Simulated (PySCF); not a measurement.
## Single-point calculation, with input and output: TlH2S2 (charge +1)

The run: single-point calculation of TlH2S2, charge +1. Method and program: RKS CAM-B3LYP, Tl def2-SVP with ECP60, S def2-SVP, H def2-SVP; non-relativistic Hamiltonian with a scalar-relativistic core potential; density fitting (PySCF 2.14.0).

It belongs to a series of runs on one base structure; here: singlet excitations, Tamm-Dancoff CAM-B3LYP.

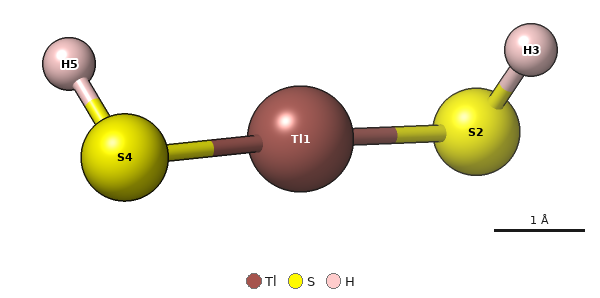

The structure (ball-and-stick view, seen at a tilt; atoms are numbered from 1 in the order of the input). Sticks mark near contacts. Bond lengths as drawn: H–S 1.37 Å and S–Tl 2.42 Å.

The input
```python
mol = gto.M(atom='''
Tl    -0.24463     0.00000    -0.00000
S     -0.30787     0.07752     2.41333
H      0.67170     1.03667     2.44640
S     -0.30787    -0.07752    -2.41333
H      0.67170    -1.03667    -2.44640''',
    basis={'Tl': 'def2-SVP', 'S': 'def2-SVP', 'H': 'def2-SVP'},
    ecp={'Tl': 'def2-SVP'},
    charge=1, spin=0)
mf = dft.RKS(mol, xc='CAMB3LYP')
mf.grids.atom_grid = (50, 194)  # f atoms: at least (60, 302), unpruned
mf = mf.density_fit()  # Tl def2-universal-JKFIT, S def2-universal-JKFIT, H def2-universal-JKFIT
mf.conv_tol = 1e-08; mf.max_cycle = 55
mf.kernel(dm0)
```

The script is an equivalent of the set-up of the self-consistent field. The run itself was carried out by a driver, which started from the orbitals of the step before it where there was one and computed the further properties.

Machine: 2 threads of AMD EPYC (Zen 3), 24 GiB of memory available, shared host.

Launch command:
```bash
OMP_NUM_THREADS=2 python <driver script>
```

What the program printed
```
init E= -969.571164126966
  HOMO = -0.527137497327341  LUMO = -0.281388174561605  gap/eV = 6.68718
cycle= 1 E= -969.57554595973  delta_E= -0.00438  |g|= 0.0246  |ddm|= 0.257
  HOMO = -0.524221834592685  LUMO = -0.279121869214288  gap/eV = 6.66951
cycle= 2 E= -969.575759543609  delta_E= -0.000214  |g|= 0.0176  |ddm|= 0.0639
  HOMO = -0.525998669342757  LUMO = -0.27925725355733  gap/eV = 6.71418
cycle= 3 E= -969.575867203047  delta_E= -0.000108  |g|= 0.00437  |ddm|= 0.0352
  HOMO = -0.525755632028691  LUMO = -0.278948810631432  gap/eV = 6.71596
cycle= 4 E= -969.575875948269  delta_E= -8.75e-06  |g|= 0.000571  |ddm|= 0.00901
  HOMO = -0.525685665921173  LUMO = -0.278826141567861  gap/eV = 6.71739
cycle= 5 E= -969.575876102865  delta_E= -1.55e-07  |g|= 0.000117  |ddm|= 0.00128
  HOMO = -0.525692833360282  LUMO = -0.278831955362002  gap/eV = 6.71743
cycle= 6 E= -969.575876113061  delta_E= -1.02e-08  |g|= 3.42e-05  |ddm|= 0.00038
  HOMO = -0.525689374376211  LUMO = -0.278828197524257  gap/eV = 6.71743
cycle= 7 E= -969.575876113734  delta_E= -6.73e-10  |g|= 1.08e-05  |ddm|= 7.35e-05
  HOMO = -0.525689372760803  LUMO = -0.278828395153433  gap/eV = 6.71743
Extra cycle  E= -969.575876113796  delta_E= -6.12e-11  |g|= 9.35e-06  |ddm|= 3.43e-05
converged SCF energy = -969.575876113796
```

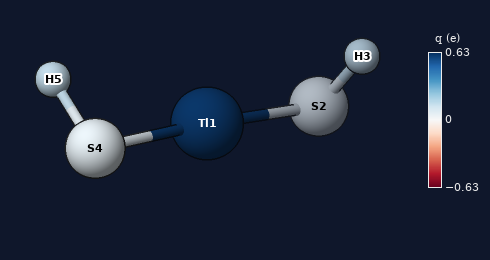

Mulliken charges, as the colour of each atom (ball-and-stick view, seen at a tilt; atoms are numbered from 1 in the order of the input). By element: Tl +0.60, S +0.06 and H +0.14 e.

Summary

| quantity | value |
| --- | --- |
| outcome | converged |
| total energy | −969.575876 hartree |
| HOMO | −14.30 eV |
| LUMO | −7.59 eV |
| wall time | 10 s (CPU time 21 s) |
| peak memory | 1.6 GiB |
